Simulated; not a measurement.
# RhPb3: a trial structure relaxed, part 2 of 3

Aim: relax RhPb3 from this start, A15 type (Pm-3n, No. 223), and see where it ends.

DFT PBE, scalar-relativistic, plane waves, PAW. Earlier steps stand in the parts before.

### 3 Full relaxation (candidate A)

Input file input.yaml:

```yaml
crystal:
  lattice:
    - [6.0223456221, 0.0, 0.0]
    - [0.0, 6.0223456221, 0.0]
    - [0.0, 0.0, 6.0223456221]
  atoms:
    - { symbol: Rh, position: [0.0, 0.0, 0.0] }
    - { symbol: Rh, position: [0.5, 0.5, 0.5] }
    - { symbol: Pb, position: [0.0, 0.5, 0.25] }
    - { symbol: Pb, position: [0.0, 0.5, 0.75] }
    - { symbol: Pb, position: [0.25, 0.0, 0.5] }
    - { symbol: Pb, position: [0.75, 0.0, 0.5] }
    - { symbol: Pb, position: [0.5, 0.75, 0.0] }
    - { symbol: Pb, position: [0.5, 0.25, 0.0] }
basis:
  ecutwfc: 420
kpoints:
  mp_grid: { grid: [6, 6, 6] }
hamiltonian:
  xc: pbe
scf:
  occupations: { method: gaussian, width: 0.1 }
output:
  forces: true
  stress: true
  eigenvalues: true
relax:
  adjacent_minimum: "off"
  f_tol: 0.01
  max_steps: 80
  cell: { stress_tol: 0.05 }
```

Started as:

```console
$ dft run input.yaml --threads 1 --pin off --max-ram 2560MiB --backend cpu --events-out ev --progress --plain --runs-dir out
```

The log of the run:

```text
Warning: RAYON_NUM_THREADS=1 ignored (pool sized by the plan → 1); use --threads N
Engine: dft, x86_64-unknown-linux-gnu
Pseudopotentials: kind: paw
Pseudopotential: Rh, paw, valence charge 17, recommended cutoff 420 eV (normal), Rh.paw
Pseudopotential: Pb, paw, valence charge 14, recommended cutoff 420 eV (normal), Pb.paw
Functional definition: PBE
  parameter kappa = 0.804
  parameter beta = 0.06672455060314922
  exchange = pbe_x(kappa = kappa, mu = beta*pi^2/3)
  correlation = pbe_c(beta = beta)
Crystal: 8 atoms, lattice volume = 218.422 Å³
Basis set: ecut = 420 eV, 4337 PW (Γ), exchange–correlation on 90×90×90 points (8 copies of the dense FFT grid, shifted against one another)
Bands: 71, of which v1, the nominal top of the filled ones, is band 59 counted from 1 (58 counted from 0)
Symmetry: 48 space group operations
Space group: Pm-3n (ITA 223), of the structure as read, at distance tolerance 6.0e-5 Å
k-points: 20 of 216
Non-local potential: Rh, projectors of the file, l = 0: 3, l = 1: 2, l = 2: 2, l = 3: 1
Non-local potential: Pb, projectors of the file, l = 0: 2, l = 1: 2, l = 2: 2, l = 3: 2
PAW form: soft (Blöchl's): semilocal exchange-correlation on the pseudo side does not see the compensation charge
PAW one-centre angular grid: Rh, 590 points (default); XC on 64 Gauss nodes
PAW one-centre angular grid: Pb, 590 points (default); XC on 64 Gauss nodes
Initial density: superposition of atomic densities (neutral atoms: chi_scale 0, normalization atom), corrected by the library's trained network
Initial wavefunctions: pseudopotential atomic-orbital guess
Functional: x = pbe(κ = 0.804, μ = 0.2195149727645171), c = pbe(β = 0.06672455060314922)
SCF iter   1: F=—  HF=-84241.919457 eV  |F-HF|=—  |Δ(HF+E_count)|=         —  Δρ=2.43e-3  dr2=3.58e-2  ethr=1.77e-3  ⟨swp⟩=7.7  Hψ=5998  notcnv=0  defer=7
preconditioner: auto → Kerker (q_TF=auto, 2.462 Å⁻¹)  [metal: Δε(μ)=0.045 eV  Ē_g=13.957 eV  σ=0.100 eV  W_gap=0.24  n_scr=56 (ndim 8)  ℏωp=25.4 eV  f_vac=0.000  D(μ)=7.39/eV (n_scr^D=56)]
SCF iter   2: F=—  HF=-84241.921080 eV  |F-HF|=—  |Δ(HF+E_count)|=   1.62e-3  Δρ=1.44e-3  dr2=1.34e-2  ethr=3.03e-5  ⟨swp⟩=2.0  Hψ=2156  notcnv=0  defer=10
SCF iter   3: F=—  HF=-84241.919777 eV  |F-HF|=—  |Δ(HF+E_count)|=   1.30e-3  Δρ=2.37e-4  dr2=2.33e-4  ethr=1.14e-5  ⟨swp⟩=1.9  Hψ=1508  notcnv=0  defer=10
SCF iter   4: F=—  HF=-84241.919718 eV  |F-HF|=—  |Δ(HF+E_count)|=   5.90e-5  Δρ=9.29e-5  dr2=3.58e-5  ethr=1.98e-7  ⟨swp⟩=2.1  Hψ=2011  notcnv=0  defer=10
SCF iter   5: F=—  HF=-84241.919610 eV  |F-HF|=—  |Δ(HF+E_count)|=   1.08e-4  Δρ=2.50e-5  dr2=1.82e-6  ethr=3.03e-8  ⟨swp⟩=2.0  Hψ=1750  notcnv=0  defer=10
SCF iter   6: F=—  HF=-84241.919610 eV  |F-HF|=—  |Δ(HF+E_count)|=   2.56e-7  Δρ=6.43e-6  dr2=1.03e-7  ethr=1.55e-9  ⟨swp⟩=2.1  Hψ=1783  notcnv=0  defer=10
SCF iter   7: F=-84241.919610 eV  HF=-84241.919610 eV  |F-HF|=5.09e-10  |Δ(HF+E_count)|=   1.89e-8  Δρ=1.74e-6  dr2=5.91e-9  ethr=8.47e-11  ⟨swp⟩=9.7  Hψ=6307  notcnv=0
SCF 1 converged in 7 iterations: F = -84241.919610 eV  dr2 = 5.91e-9
relax step   1: F+E_penalty+E_count = -84241.91961029 eV  Δ(F+E_penalty+E_count) = +0.000e0 eV  max|allowed force component| = 5.790e-17 eV/Å  Δτ_max = 0.0000 Å  P = -3.296 GPa  Ω = 218.422 Å³  (7 SCF iters, dr2 threshold 1.00e-7 eV, accepted)
Crystal: 8 atoms, lattice volume = 199.128 Å³
Basis set: ecut = 420 eV, 3887 PW (Γ), exchange–correlation on 90×90×90 points (8 copies of the dense FFT grid, shifted against one another)
Initial density: handed on by an earlier stage of this run
Initial wavefunctions: those handed on with the density
iter 1 solved again at ethr=2.05e-5 eV; its pass at ethr=3.10e-3 eV (dr2=2.42e-2 eV) is discarded
SCF iter   1: F=—  HF=-84242.040608 eV  |F-HF|=—  |Δ(HF+E_count)|=         —  Δρ=3.45e-3  dr2=2.84e-2  ethr=2.05e-5  ⟨swp⟩=2.2  Hψ=8607  notcnv=0
preconditioner: auto → Kerker (q_TF=auto, 2.500 Å⁻¹)  [metal: Δε(μ)=0.025 eV  Ē_g=14.260 eV  σ=0.100 eV  W_gap=0.14  n_scr=56 (ndim 8)  ℏωp=26.6 eV  f_vac=0.000  D(μ)=6.48/eV (n_scr^D=56)]
SCF iter   2: F=—  HF=-84242.036460 eV  |F-HF|=—  |Δ(HF+E_count)|=   4.15e-3  Δρ=1.62e-3  dr2=5.86e-3  ethr=2.05e-5  ⟨swp⟩=1.9  Hψ=1605  notcnv=0
SCF iter   3: F=—  HF=-84242.035528 eV  |F-HF|=—  |Δ(HF+E_count)|=   9.32e-4  Δρ=4.25e-4  dr2=4.76e-4  ethr=4.97e-6  ⟨swp⟩=2.4  Hψ=2061  notcnv=0
SCF iter   4: F=—  HF=-84242.035364 eV  |F-HF|=—  |Δ(HF+E_count)|=   1.64e-4  Δρ=7.77e-5  dr2=2.44e-5  ethr=4.03e-7  ⟨swp⟩=2.0  Hψ=1701  notcnv=0
iter 5 did not close the SCF: its close was put off for the readings that it lacked (scf_convergence_deferred on its scf_iter line)
SCF iter   5: F=-84242.035363 eV  HF=-84242.035363 eV  |F-HF|=4.51e-7  |Δ(HF+E_count)|=   5.93e-7  Δρ=2.08e-5  dr2=7.83e-7  ethr=2.07e-8  ⟨swp⟩=2.0  Hψ=1693  notcnv=0
SCF iter   6: F=-84242.035363 eV  HF=-84242.035363 eV  |F-HF|=6.74e-8  |Δ(HF+E_count)|=   1.14e-7  Δρ=6.23e-6  dr2=1.21e-7  ethr=6.64e-10  ⟨swp⟩=4.5  Hψ=6402  notcnv=0
SCF 2 converged in 6 iterations: F = -84242.035363 eV  dr2 = 1.21e-7
relax step   2: F+E_penalty+E_count = -84242.03536292 eV  Δ(F+E_penalty+E_count) = -1.158e-1 eV  max|allowed force component| = 4.626e-17 eV/Å  Δτ_max = 0.0000 Å  P = +1.919 GPa  Ω = 199.128 Å³  energy of the carried Pulay correction = +3.586e-3 eV  (6 SCF iters, dr2 threshold 8.00e-7 eV, accepted)
Crystal: 8 atoms, lattice volume = 205.818 Å³
Basis set: ecut = 420 eV, 3959 PW (Γ), exchange–correlation on 90×90×90 points (8 copies of the dense FFT grid, shifted against one another)
iter 1 solved again at ethr=2.53e-6 eV; its pass at ethr=3.10e-3 eV (dr2=2.99e-3 eV) is discarded
SCF iter   1: F=—  HF=-84242.068693 eV  |F-HF|=—  |Δ(HF+E_count)|=         —  Δρ=1.22e-3  dr2=3.69e-3  ethr=2.53e-6  ⟨swp⟩=2.9  Hψ=8212  notcnv=0
preconditioner: auto → Kerker (q_TF=auto, 2.487 Å⁻¹)  [metal: Δε(μ)=0.040 eV  Ē_g=14.169 eV  σ=0.100 eV  W_gap=0.22  n_scr=56 (ndim 8)  ℏωp=26.1 eV  f_vac=0.000  D(μ)=7.04/eV (n_scr^D=56)]
SCF iter   2: F=—  HF=-84242.068142 eV  |F-HF|=—  |Δ(HF+E_count)|=   5.51e-4  Δρ=5.87e-4  dr2=8.07e-4  ethr=2.53e-6  ⟨swp⟩=2.2  Hψ=1718  notcnv=0
SCF iter   3: F=—  HF=-84242.067994 eV  |F-HF|=—  |Δ(HF+E_count)|=   1.48e-4  Δρ=1.57e-4  dr2=7.43e-5  ethr=6.84e-7  ⟨swp⟩=2.3  Hψ=1957  notcnv=0
SCF iter   4: F=—  HF=-84242.067884 eV  |F-HF|=—  |Δ(HF+E_count)|=   1.09e-4  Δρ=2.84e-5  dr2=3.17e-6  ethr=6.29e-8  ⟨swp⟩=2.0  Hψ=1727  notcnv=0
iter 5 did not close the SCF: its close was put off for the readings that it lacked (scf_convergence_deferred on its scf_iter line)
SCF iter   5: F=-84242.067884 eV  HF=-84242.067884 eV  |F-HF|=3.52e-8  |Δ(HF+E_count)|=   3.84e-8  Δρ=6.85e-6  dr2=8.80e-8  ethr=2.69e-9  ⟨swp⟩=2.1  Hψ=1709  notcnv=0
SCF iter   6: F=-84242.067884 eV  HF=-84242.067884 eV  |F-HF|=1.49e-8  |Δ(HF+E_count)|=   7.32e-9  Δρ=2.69e-6  dr2=2.22e-8  ethr=7.46e-11  ⟨swp⟩=3.2  Hψ=5131  notcnv=0
SCF 3 converged in 6 iterations: F = -84242.067884 eV  dr2 = 2.22e-8
relax step   3: F+E_penalty+E_count = -84242.06788444 eV  Δ(F+E_penalty+E_count) = -3.252e-2 eV  max|allowed force component| = 1.098e-16 eV/Å  Δτ_max = 0.0000 Å  P = -0.229 GPa  Ω = 205.818 Å³  energy of the carried Pulay correction = +2.306e-3 eV  (6 SCF iters, dr2 threshold 8.00e-7 eV, accepted)
Crystal: 8 atoms, lattice volume = 205.059 Å³
iter 1 solved again at ethr=3.25e-8 eV; its pass at ethr=3.10e-3 eV (dr2=3.83e-5 eV) is discarded
SCF iter   1: F=—  HF=-84242.068596 eV  |F-HF|=—  |Δ(HF+E_count)|=         —  Δρ=1.41e-4  dr2=4.95e-5  ethr=3.25e-8  ⟨swp⟩=3.1  Hψ=7531  notcnv=0
preconditioner: auto → Kerker (q_TF=auto, 2.488 Å⁻¹)  [metal: Δε(μ)=0.043 eV  Ē_g=14.170 eV  σ=0.100 eV  W_gap=0.24  n_scr=56 (ndim 8)  ℏωp=26.2 eV  f_vac=0.000  D(μ)=6.97/eV (n_scr^D=56)]
SCF iter   2: F=—  HF=-84242.068588 eV  |F-HF|=—  |Δ(HF+E_count)|=   7.41e-6  Δρ=6.70e-5  dr2=1.05e-5  ethr=3.25e-8  ⟨swp⟩=2.0  Hψ=1502  notcnv=0
SCF iter   3: F=—  HF=-84242.068587 eV  |F-HF|=—  |Δ(HF+E_count)|=   1.61e-6  Δρ=1.73e-5  dr2=8.37e-7  ethr=8.92e-9  ⟨swp⟩=2.8  Hψ=2442  notcnv=0
iter 4 did not close the SCF: its close was put off for the readings that it lacked (scf_convergence_deferred on its scf_iter line)
SCF iter   4: F=-84242.068587 eV  HF=-84242.068587 eV  |F-HF|=1.14e-8  |Δ(HF+E_count)|=   8.23e-8  Δρ=2.98e-6  dr2=3.26e-8  ethr=7.09e-10  ⟨swp⟩=2.5  Hψ=1860  notcnv=0
iter 5 did not close the SCF: its close was put off for the readings that it lacked (scf_convergence_deferred on its scf_iter line)
SCF iter   5: F=-84242.068587 eV  HF=-84242.068587 eV  |F-HF|=1.75e-10  |Δ(HF+E_count)|=   1.72e-9  Δρ=7.15e-7  dr2=7.88e-10  ethr=2.76e-11  ⟨swp⟩=2.0  Hψ=1821  notcnv=0
SCF iter   6: F=-84242.068587 eV  HF=-84242.068587 eV  |F-HF|=1.16e-10  |Δ(HF+E_count)|=    0.00e0  Δρ=2.56e-7  dr2=1.61e-10  ethr=1.00e-12  ⟨swp⟩=2.1  Hψ=4554  notcnv=0
SCF 4 converged in 6 iterations: F = -84242.068587 eV  dr2 = 1.61e-10
relax step   4: F+E_penalty+E_count = -84242.06858666 eV  Δ(F+E_penalty+E_count) = -7.022e-4 eV  max|allowed force component| = 1.132e-16 eV/Å  Δτ_max = 0.0000 Å  P = -0.006 GPa  Ω = 205.059 Å³  energy of the carried Pulay correction = +2.449e-3 eV  (6 SCF iters, dr2 threshold 1.31e-7 eV, accepted)
Basis set: ecut = 420 eV, 3959 PW (Γ), exchange–correlation on 80×80×80 points (8 copies of the dense FFT grid, shifted against one another)
Initial wavefunctions: pseudopotential atomic-orbital guess (no wavefunctions were taken with the density)
iter 1 solved again at ethr=3.52e-8 eV; its pass at ethr=3.10e-3 eV (dr2=4.15e-5 eV) is discarded
SCF iter   1: F=—  HF=-84242.066163 eV  |F-HF|=—  |Δ(HF+E_count)|=         —  Δρ=1.12e-4  dr2=4.77e-6  ethr=3.52e-8  ⟨swp⟩=4.0  Hψ=10730  notcnv=0
preconditioner: auto → Kerker (q_TF=auto, 2.488 Å⁻¹)  [metal: Δε(μ)=0.043 eV  Ē_g=14.172 eV  σ=0.100 eV  W_gap=0.23  n_scr=56 (ndim 8)  ℏωp=26.2 eV  f_vac=0.000  D(μ)=6.97/eV (n_scr^D=56)]
SCF iter   2: F=—  HF=-84242.066119 eV  |F-HF|=—  |Δ(HF+E_count)|=   4.39e-5  Δρ=5.69e-5  dr2=1.10e-6  ethr=4.04e-9  ⟨swp⟩=2.0  Hψ=2598  notcnv=0
SCF iter   3: F=—  HF=-84242.066120 eV  |F-HF|=—  |Δ(HF+E_count)|=   8.22e-7  Δρ=7.74e-6  dr2=3.71e-8  ethr=9.30e-10  ⟨swp⟩=2.0  Hψ=2590  notcnv=0
SCF iter   4: F=—  HF=-84242.066120 eV  |F-HF|=—  |Δ(HF+E_count)|=   1.88e-8  Δρ=5.30e-7  dr2=5.94e-10  ethr=3.15e-11  ⟨swp⟩=2.0  Hψ=1838  notcnv=0
iter 5 did not close the SCF: its close was put off for the readings that it lacked (scf_convergence_deferred on its scf_iter line)
SCF iter   5: F=-84242.066120 eV  HF=-84242.066120 eV  |F-HF|=4.37e-11  |Δ(HF+E_count)|=  2.18e-10  Δρ=1.65e-7  dr2=3.58e-11  ethr=1.00e-12  ⟨swp⟩=2.6  Hψ=2690  notcnv=0
SCF iter   6: F=-84242.066120 eV  HF=-84242.066120 eV  |F-HF|=4.37e-11  |Δ(HF+E_count)|=  4.37e-11  Δρ=4.37e-8  dr2=4.38e-12  ethr=1.00e-12  ⟨swp⟩=4.2  Hψ=4979  notcnv=0
SCF 5 converged in 6 iterations: F = -84242.066120 eV  dr2 = 4.38e-12
relax step   5: F+E_penalty+E_count = -84242.06612027 eV  Δ(F+E_penalty+E_count) = +2.466e-3 eV  max|allowed force component| = 1.124e-16 eV/Å  Δτ_max = 0.0000 Å  P = -0.007 GPa  Ω = 205.059 Å³  stress off target by 6.60e-3 GPa  SCF on the basis re-selected at this cell (its energy is not comparable with the rows above)  (6 SCF iters)
basis re-selected at this cell: Δ(F+E_penalty+E_count) = +2.466e-3 eV, ΔP = -0.000 GPa vs the last step (what re-selecting the basis moved, of the pressure what is left beyond the Pulay correction that the steps carried, after the strain that the cell walked since its last selection, with what the two solves' SCF thresholds leave and, on support functions, any second-order correction that the steps lacked; it is no measure of the basis error at this ecutwfc). The dense FFT grid was sized anew with the basis: this SCF ran on 40×40×40 points, the steps before it on 45×45×45, so part of this shift can come from that change (see relax.cell in the input reference). This SCF's stress stands 6.60e-3 GPa from its target on what of the cell is left free (relax.cell.stress_tol is 5.00e-2 GPa) and its largest allowed force component is 1.12e-16 eV/Å (relax.f_tol is 1.00e-2 eV/Å): within both
SCF converged after 6 iterations
Free energy (F): -84242.066120 eV
Harris-Foulkes:  -84242.066120 eV  (|F-HF|=4.37e-11)
Internal energy: -84242.031265 eV  (E = F + TS)
E sigma→0 (E₀):  -84242.048692 eV
Entropy (-TS):   -0.034856 eV (-4.357 meV/atom)
Fermi energy:    12.465505 eV
--- Per-component energies (eV) ---
  E_band       = -541.464324
  E_kinetic    = 2886.327566
  E_local      = -10204.868590  (includes V_loc(G=0)·N_el)
  E_nonlocal   = 2817.697598
  E_hartree    = 3936.202261
  E_xc         = -1765.568560
  E_vxc        = -1348.278648  (∫ρ·V_xc dr)
  E_paw        = -69616.043907  (= ΣΔE_a)
  E_vpaw       = -2564.748974  (= ΣTr[D̂ρ^β])
  E_aug_tail   = 0.002091  (compensation charges beyond the density's cutoff)
  E_ewald      = -12295.779724
  E_smearing   = -0.034856  (= −TS)
  E_closure    = -0.000000  (closes the sum)
  Σ components = -84242.066120   (vs F -84242.066120, Δ=0.00e0)
--- Forces (eV/Å), atoms counted from 1 ---
  atom   1  Rh    -0.00000000    -0.00000000     0.00000000
  atom   2  Rh     0.00000000    -0.00000000    -0.00000000
  atom   3  Pb    -0.00000000     0.00000000    -0.00000000
  atom   4  Pb     0.00000000    -0.00000000     0.00000000
  atom   5  Pb     0.00000000     0.00000000    -0.00000000
  atom   6  Pb    -0.00000000    -0.00000000     0.00000000
  atom   7  Pb    -0.00000000     0.00000000     0.00000000
  atom   8  Pb     0.00000000    -0.00000000    -0.00000000
  max |Σ_I F_I| component: 1.07e-17 eV/Å
--- Stress (GPa, compression-positive) ---
       -0.006599       0.000000      -0.000000
        0.000000      -0.006599      -0.000000
       -0.000000      -0.000000      -0.006599
  P = ⅓ Tr σ = -0.0066 GPa (-0.066 kbar)
--- Band table (eV; the first three rows and the last of 20) ---
  k-point 0: bands = ["-64.8175", "-64.8175", "-32.7470", "-32.7470", "-32.7470", "-32.7469", "-32.7469", "-32.7469", "-5.0124", "-4.9992", "-4.9992", "-4.6699", "-4.6699", "-4.6699", "-4.5174", "-4.5174", "-4.5174", "-4.4470", "-4.3590", "-4.3590", "-4.3590", "-4.3512", "-4.3512", "-4.3331", "-4.2624", "-4.2624", "-4.2624", "-4.2015", "-4.2015", "-4.1608", "-4.1608", "-4.1608", "-4.1546", "-4.1546", "-4.1546", "-3.9519", "-3.9519", "-3.9519", "0.8313", "3.6106", "3.6106", "6.0018", "6.0018", "6.0018", "9.1579", "9.1579", "9.4862", "10.1392", "10.1392", "10.1392", "10.4268", "10.4268", "10.4268", "11.1419", "11.1419", "11.1419", "11.8154", "11.8154", "12.3189", "12.3189", "13.8012", "13.8012", "13.8012", "14.8223", "14.8223", "14.8223", "14.9344", "16.0118", "16.8944", "16.8944", "16.8944"]
  k-point 1: bands = ["-64.8175", "-64.8175", "-32.7470", "-32.7470", "-32.7470", "-32.7470", "-32.7470", "-32.7470", "-5.0078", "-4.9996", "-4.9334", "-4.6651", "-4.6556", "-4.6556", "-4.5353", "-4.5060", "-4.5060", "-4.4380", "-4.3633", "-4.3633", "-4.3592", "-4.3484", "-4.3446", "-4.3263", "-4.2659", "-4.2601", "-4.2601", "-4.2150", "-4.2113", "-4.1862", "-4.1862", "-4.1594", "-4.1594", "-4.1540", "-4.1475", "-4.0217", "-3.9481", "-3.9481", "0.9503", "3.2986", "3.7170", "5.7442", "6.0396", "6.0396", "8.7106", "9.2047", "9.6391", "9.6391", "9.9894", "10.4815", "10.8994", "11.0034", "11.0034", "11.1026", "11.2088", "11.2088", "11.5781", "11.9888", "11.9988", "12.4266", "13.2730", "13.2730", "13.6036", "14.8792", "15.5375", "15.5375", "15.7001", "15.9715", "16.1958", "16.1958", "16.5505"]
  k-point 2: bands = ["-64.8175", "-64.8175", "-32.7470", "-32.7470", "-32.7470", "-32.7470", "-32.7470", "-32.7470", "-5.0054", "-5.0009", "-4.7433", "-4.6487", "-4.6284", "-4.6284", "-4.5744", "-4.4678", "-4.4678", "-4.4140", "-4.3689", "-4.3689", "-4.3648", "-4.3422", "-4.3355", "-4.3110", "-4.2755", "-4.2642", "-4.2642", "-4.2507", "-4.2507", "-4.2351", "-4.2286", "-4.2116", "-4.1629", "-4.1629", "-4.1439", "-4.1395", "-3.9416", "-3.9416", "1.3041", "2.6006", "4.0333", "5.1699", "6.1207", "6.1207", "8.5514", "9.1914", "9.1914", "9.2032", "10.6272", "10.7292", "10.8831", "10.9880", "11.4000", "11.4000", "11.4708", "11.6157", "11.6157", "11.8727", "12.7023", "12.7023", "12.7523", "13.1234", "13.5510", "15.0640", "15.1684", "15.1684", "15.6014", "15.9326", "16.6002", "16.6729", "16.6729"]
  k-point 19: bands = ["-64.8175", "-64.8175", "-32.7470", "-32.7470", "-32.7470", "-32.7470", "-32.7470", "-32.7470", "-4.4949", "-4.4949", "-4.4949", "-4.4949", "-4.4949", "-4.4949", "-4.4414", "-4.4414", "-4.4414", "-4.4414", "-4.4414", "-4.4414", "-4.4031", "-4.4031", "-4.4031", "-4.4031", "-4.3379", "-4.3379", "-4.3061", "-4.3061", "-4.3061", "-4.3061", "-4.3061", "-4.3061", "-4.2450", "-4.2450", "-4.2450", "-4.2450", "-4.2450", "-4.2450", "3.5977", "3.5977", "3.5977", "3.5977", "3.5977", "3.5977", "8.3833", "8.3833", "10.9278", "10.9278", "10.9278", "10.9278", "11.3611", "11.3611", "11.3611", "11.3611", "11.3611", "11.3611", "13.4650", "13.4650", "13.4650", "13.4650", "13.4650", "13.4650", "15.9299", "15.9299", "15.9299", "15.9299", "15.9299", "15.9299", "16.7247", "16.7247", "16.7247"]
--- Relaxed structure (4 steps of the walk, 4 accepted, 1 SCFs on fresh bases) ---
  F+E_penalty+E_count = -84242.06612027 eV   max|allowed force component| = 1.124e-16 eV/Å   (the final SCF, on the basis selected at the relaxed cell)
  cell:  # Å, volume = 205.0591 Å³
    - [5.8969351845789, 2.7284007545485843e-34, 2.5679065925163143e-34]
    - [7.864213939581212e-34, 5.8969351845789, 6.419766481290786e-35]
    - [7.703719777548943e-34, 1.925929944387236e-34, 5.8969351845789]
  atoms:
    - { symbol: Rh, position: [1.9570929275452154e-34, -5.475696169621187e-35, -2.5567128883250267e-35] }
    - { symbol: Rh, position: [0.49999999999999994, 0.49999999999999994, 0.49999999999999994] }
    - { symbol: Pb, position: [-1.214230420579117e-34, 0.49999999999999994, 0.24999999999999997] }
    - { symbol: Pb, position: [-2.548384833314198e-35, 0.49999999999999994, 0.7500000000000001] }
    - { symbol: Pb, position: [0.24999999999999997, 1.9375219982697637e-34, 0.49999999999999994] }
    - { symbol: Pb, position: [0.7500000000000001, 3.2733420220070084e-34, 0.49999999999999994] }
    - { symbol: Pb, position: [0.49999999999999994, 0.7500000000000001, 1.1742557565271293e-35] }
    - { symbol: Pb, position: [0.49999999999999994, 0.24999999999999997, 6.504210963458784e-35] }
```

Run time: 1.8 min. Hardware: 1 thread of Intel Xeon Platinum 8375C at 2.90GHz (Ice Lake), shared host; peak memory 0.65 GiB.

Relaxation path:

```csv
step,E - E(step 1) (eV/cell),largest force component (eV/Å),pressure (GPa),volume (Å³)
1,0.0000,0.0000,-3.30,218.42
2,-0.1158,0.0000,1.92,199.13
3,-0.1483,0.0000,-0.23,205.82
4,-0.1490,0.0000,-0.01,205.06
5,-0.1465,0.0000,-0.01,205.06
```

Step 1 is the start. Step 5 repeats the geometry before it on a plane-wave basis chosen anew for that cell, so its energy need not be comparable with the rows above.

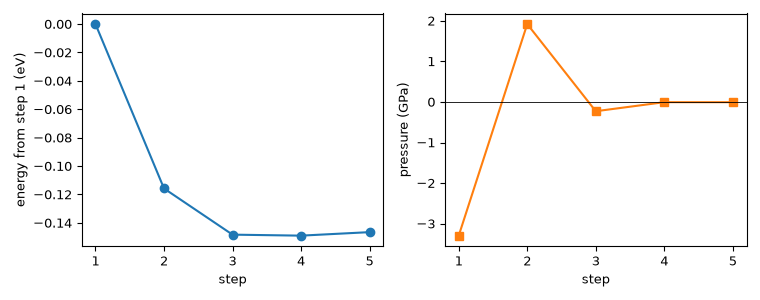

Energy and pressure along the relaxation.

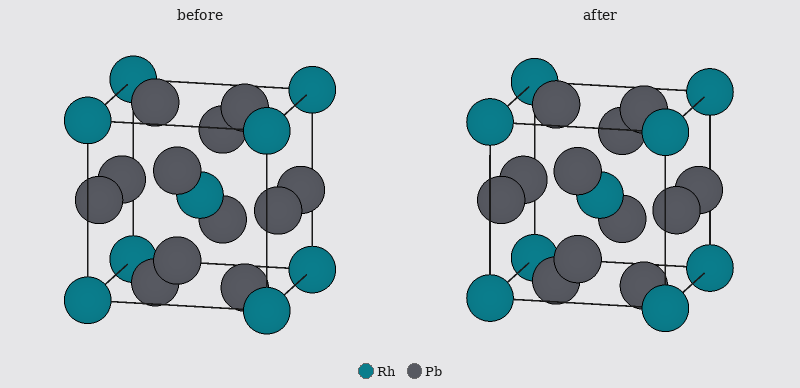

Before and after, at one scale.

|  | before | after | change |
| --- | --- | --- | --- |
| a (Å) | 6.022 | 5.897 | -2.1 % |
| b (Å) | 6.022 | 5.897 | -2.1 % |
| c (Å) | 6.022 | 5.897 | -2.1 % |
| volume (Å³/atom) | 27.30 | 25.63 | -6.1 % |
| shortest distance (Å) | 3.011 | 2.948 | -2.1 % |
| space group (0.01 Å) | Pm-3n | Pm-3n | same |

Forces and stress were held to the start's 48 operations: a distortion of lower symmetry was not tested.

[end of part 2 of 3]
